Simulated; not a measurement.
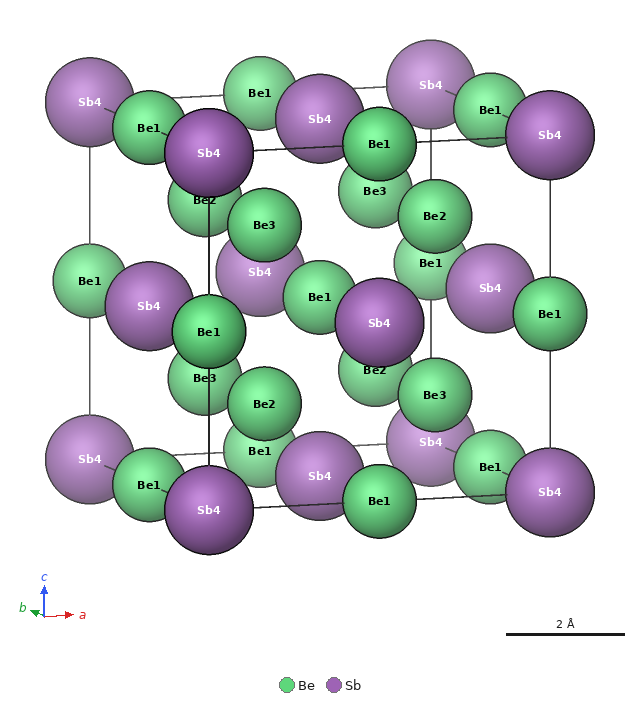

Figure 1. The structure (spheres-only view of the cell 4 times as large as that of the calculation, set on its symmetry axes, seen slightly off an axis; atoms are numbered from 1 in the order of the input).

**Run report: Be₃Sb, single-point calculation**

- system: Be₃Sb (Fm-3m, 4 atoms in the cell)
- method: DFT PBE, scalar-relativistic, plane waves, PAW, no spin polarisation

The structure was made by swapping elements on the sites of another compound; it need not be a known phase. It belongs to a series of runs on one base structure; here: BiF3 (D0_3) type (Fm-3m, No. 225). Figures and captions count atoms from 1; the log counts them from 0 in places.

## Input file
```yaml
crystal:
  lattice:
    - [0.0, 3.069197614, 3.069197614]
    - [3.069197614, 0.0, 3.069197614]
    - [3.069197614, 3.069197614, 0.0]
  atoms:
    - { symbol: Be, position: [0.5, 0.5, 0.5] }
    - { symbol: Be, position: [0.25, 0.25, 0.25] }
    - { symbol: Be, position: [0.75, 0.75, 0.75] }
    - { symbol: Sb, position: [0.0, 0.0, 0.0] }
basis:
  ecutwfc: 420
kpoints:
  mp_grid: { grid: [6, 6, 6] }
hamiltonian:
  xc: pbe
scf:
  occupations: { method: gaussian, width: 0.1 }
  lower_state_search: "off"
output:
  forces: true
  stress: true
  eigenvalues: true
```

Machine: 1 thread of Arm Neoverse V2, 112 GiB of memory available, shared host.

Launched with:
```bash
dft run input.yaml --threads 1 --pin off --max-ram 2560MiB --backend cpu --events-out ev --progress --plain --runs-dir out
```

## Output
```
Engine: dft, aarch64-unknown-linux-gnu
Pseudopotentials: kind: paw
Pseudopotential: Be, paw, valence charge 2, recommended cutoff 420 eV (normal), Be.paw
Pseudopotential: Sb, paw, valence charge 15, recommended cutoff 420 eV (normal), Sb.paw
Functional definition: PBE
  parameter kappa = 0.804
  parameter beta = 0.06672455060314922
  exchange = pbe_x(kappa = kappa, mu = beta*pi^2/3)
  correlation = pbe_c(beta = beta)
Crystal: 4 atoms, lattice volume = 57.824 Å³
Basis set: ecut = 420 eV, 1139 PW (Γ), exchange–correlation on 60×60×60 points (8 copies of the dense FFT grid, shifted against one another)
Bands: 15, of which v1, the nominal top of the filled ones, is band 11 counted from 1 (10 counted from 0)
Symmetry: 48 space group operations
Space group: Fm-3m (ITA 225), of the structure as read, at distance tolerance 3.9e-5 Å
k-points: 16 of 216
Non-local potential: Be, projectors of the file, l = 0: 2, l = 1: 2, l = 2: 1
Non-local potential: Sb, projectors of the file, l = 0: 2, l = 1: 2, l = 2: 2, l = 3: 2
PAW form: soft (Blöchl's): semilocal exchange-correlation on the pseudo side does not see the compensation charge
PAW one-centre angular grid: Be, 110 points (default); XC on 64 Gauss nodes
PAW one-centre angular grid: Sb, 590 points (default); XC on 64 Gauss nodes
Initial density: superposition of atomic densities (neutral atoms: chi_scale 0, normalization atom), corrected by the library's trained network
Initial wavefunctions: pseudopotential atomic-orbital guess
Functional: x = pbe(κ = 0.804, μ = 0.2195149727645171), c = pbe(β = 0.06672455060314922)
SCF iter   1: F=—  HF=-6759.322401 eV  |F-HF|=—  |Δ(HF+E_count)|=         —  Δρ=1.62e-3  dr2=1.98e-3  ethr=1.77e-3  ⟨swp⟩=5.2  Hψ=1242  notcnv=0
preconditioner: auto → none  [insulator: Δε(μ)=0.183 eV  Ē_g=7.626 eV  σ=0.100 eV  W_gap=0.73  n_scr=14 (ndim 8)  ℏωp=16.2 eV  f_vac=0.000  D(μ)=1.64/eV (n_scr^D=14)  ε∞_Penn≈5.5]
SCF iter   2: F=—  HF=-6759.321355 eV  |F-HF|=—  |Δ(HF+E_count)|=   1.05e-3  Δρ=6.63e-4  dr2=1.28e-4  ethr=9.41e-6  ⟨swp⟩=2.1  Hψ=525  notcnv=0
SCF iter   3: F=—  HF=-6759.321419 eV  |F-HF|=—  |Δ(HF+E_count)|=   6.38e-5  Δρ=2.65e-4  dr2=2.14e-5  ethr=6.08e-7  ⟨swp⟩=2.1  Hψ=407  notcnv=0
SCF iter   4: F=—  HF=-6759.321435 eV  |F-HF|=—  |Δ(HF+E_count)|=   1.56e-5  Δρ=4.99e-5  dr2=1.82e-6  ethr=1.02e-7  ⟨swp⟩=2.0  Hψ=310  notcnv=0
iter 5 did not close the SCF: its close was put off for the readings that it lacked (scf_convergence_deferred on its scf_iter line)
SCF iter   5: F=-6759.321435 eV  HF=-6759.321435 eV  |F-HF|=3.16e-8  |Δ(HF+E_count)|=   3.77e-8  Δρ=1.30e-5  dr2=3.35e-8  ethr=8.66e-9  ⟨swp⟩=2.8  Hψ=414  notcnv=0
SCF iter   6: F=-6759.321435 eV  HF=-6759.321435 eV  |F-HF|=3.50e-10  |Δ(HF+E_count)|=   3.87e-8  Δρ=1.36e-6  dr2=4.83e-10  ethr=1.59e-10  ⟨swp⟩=2.6  Hψ=826  notcnv=0
SCF 1 converged in 6 iterations: F = -6759.321435 eV  dr2 = 4.83e-10
  greatest PAW one-centre occupation: 0.996 electrons in one spin orbital (limit 2), on the Sb atom at site 3 (counted from 0), in its partial waves of l = 2
SCF converged after 6 iterations
Free energy (F): -6759.321435 eV
Harris-Foulkes:  -6759.321435 eV  (|F-HF|=3.50e-10)
Internal energy: -6759.312961 eV  (E = F + TS)
E sigma→0 (E₀):  -6759.317198 eV
Entropy (-TS):   -0.008474 eV (-2.118 meV/atom)
Fermi energy:    9.103271 eV
--- Per-component energies (eV) ---
  E_band       = -159.867760
  E_kinetic    = 258.135001
  E_local      = -1772.141737  (includes V_loc(G=0)·N_el)
  E_nonlocal   = 376.969743
  E_hartree    = 815.154697
  E_xc         = -193.739838
  E_vxc        = -153.601802  (∫ρ·V_xc dr)
  E_paw        = -4754.348392  (= ΣΔE_a)
  E_vpaw       = -499.538881  (= ΣTr[D̂ρ^β])
  E_aug_tail   = -0.000003  (compensation charges beyond the density's cutoff)
  E_ewald      = -1489.342433
  E_smearing   = -0.008474  (= −TS)
  E_closure    = 0.000000  (closes the sum)
  Σ components = -6759.321435   (vs F -6759.321435, Δ=0.00e0)
--- Forces (eV/Å), atoms counted from 1 ---
  atom   1  Be     0.00000000     0.00000000     0.00000000
  atom   2  Be     0.00000000     0.00000000     0.00000000
  atom   3  Be     0.00000000     0.00000000     0.00000000
  atom   4  Sb    -0.00000000     0.00000000     0.00000000
  max |Σ_I F_I| component: 3.70e-17 eV/Å
--- Stress (GPa, compression-positive) ---
       -3.169121      -0.000000      -0.000000
       -0.000000      -3.169121       0.000000
        0.000000      -0.000000      -3.169121
  P = ⅓ Tr σ = -3.1691 GPa (-31.691 kbar)
--- Band table (eV; the first three rows and the last of 16) ---
  k-point 0: bands = ["-20.4537", "-20.4537", "-20.4537", "-20.4287", "-20.4287", "-3.3668", "7.4871", "7.4871", "7.4871", "8.2624", "8.8770", "8.8770", "8.8770", "10.6823", "10.6823"]
  k-point 1: bands = ["-20.4532", "-20.4528", "-20.4528", "-20.4287", "-20.4287", "-3.1089", "4.8709", "6.9542", "6.9542", "8.3208", "9.4246", "9.4246", "10.4419", "10.4419", "10.4947"]
  k-point 2: bands = ["-20.4522", "-20.4512", "-20.4512", "-20.4285", "-20.4285", "-2.4127", "2.4119", "6.5013", "6.5013", "8.0154", "8.5464", "8.5464", "10.3434", "12.3498", "12.3498"]
  k-point 15: bands = ["-20.4532", "-20.4488", "-20.4467", "-20.4304", "-20.4269", "-1.1997", "2.2626", "3.2694", "3.3038", "7.8234", "8.9483", "11.2833", "11.9180", "14.5527", "14.6023"]
```

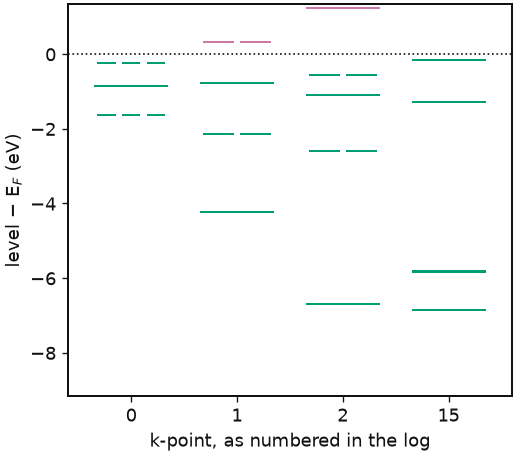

Figure 2. Kohn–Sham levels near the Fermi level (dotted) at the few k-points that the log prints; levels within 0.02 eV of each other stand side by side. The system is metallic on the full mesh.

## Summary

| quantity | value |
| --- | --- |
| outcome | converged |
| space group (tolerance 0.01 Å) | Fm-3m (225) |
| electrons treated | 21 |
| free energy | −6759.3214 eV |
| Fermi energy | 9.103 eV |
| gap on the k-point mesh | none (metallic) |
| pressure | −3.17 GPa |
| largest force (length of the vector) | under 0.001 eV/Å |
| wall time | 0.92 s |
| peak memory | 0.29 GiB |
